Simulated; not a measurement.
Input

```
crystal:
  periodic: [false, false, false]
  atoms:
    - { symbol: Sn, position_ang: [0.0, 0.0, 0.0] }
    - { symbol: H, position_ang: [0.0, 0.0, 2.09] }
    - { symbol: H, position_ang: [1.6408, 0.0, -0.5794] }
    - { symbol: H, position_ang: [-0.8195, 1.4198, -0.5794] }
    - { symbol: H, position_ang: [-0.8195, -1.4198, -0.5794] }
    - { symbol: Br, position_ang: [-2.7426, 0.0, 0.9113] }
    - { symbol: H, position_ang: [-1.0109, 0.0, 2.145] }
basis:
  gaussian: { orbitals: def2-SVP }
hamiltonian:
  xc: pbe
relax:
  f_tol: 0.15
  max_steps: 25
  restrain:
    - { distance: [0, 5], at: 3.79, k: 30.0 }
    - { distance: [6, 1], at: 1.86, k: 30.0 }
    - { distance: [0, 1], at: 1.74, k: 30.0 }
    - { distance: [6, 5], at: 1.55, k: 30.0 }
output:
  orbitals: {}
```

Command:

```sh
dft run input.yaml --threads 2 --pin off --max-ram 3072MiB --backend cpu --events-out ev --progress --plain --runs-dir out
```

The fields are those of the run's last geometry, not of the input's.

Core potentials replace the inner electrons of Sn; not at a stationary point (largest force 1.2 eV/Å).

Level of theory: RKS PBE/def2-SVP.

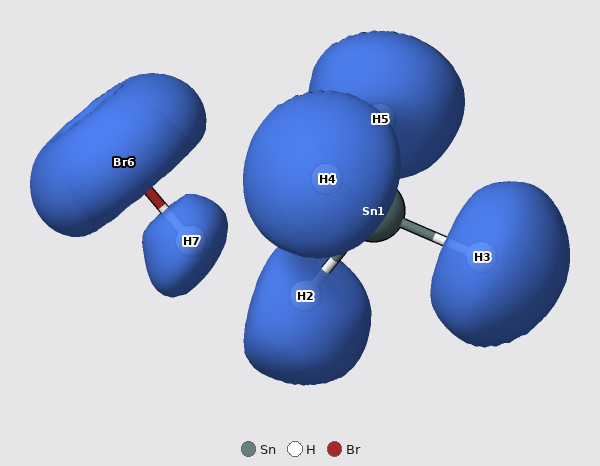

H$_{4}$Sn···HBr. Isosurface of the ELF at 0.8 (blue), seen at a tilt. Core shells and regions of very low density are left out.

Where are the electrons localised?

The ELF exceeds this value in five regions around hydrogen nuclei and one region wrapped around Br (its valence shell).

Values along some short contacts:
H2···H7 (1.86 Å): the ELF dips to about 0.20 between them. Br–H (1.51 Å): the ELF climbs to about 1 towards the hydrogen, as it does in any bond to H.

Time and hardware: the PBE/def2-SVP relaxation behind this (7 atoms in its input) took 12 s (wall time) on 2 threads of Arm Neoverse V1, with a peak memory of 0.15 GiB. The host was shared with other jobs. The program was a development build.
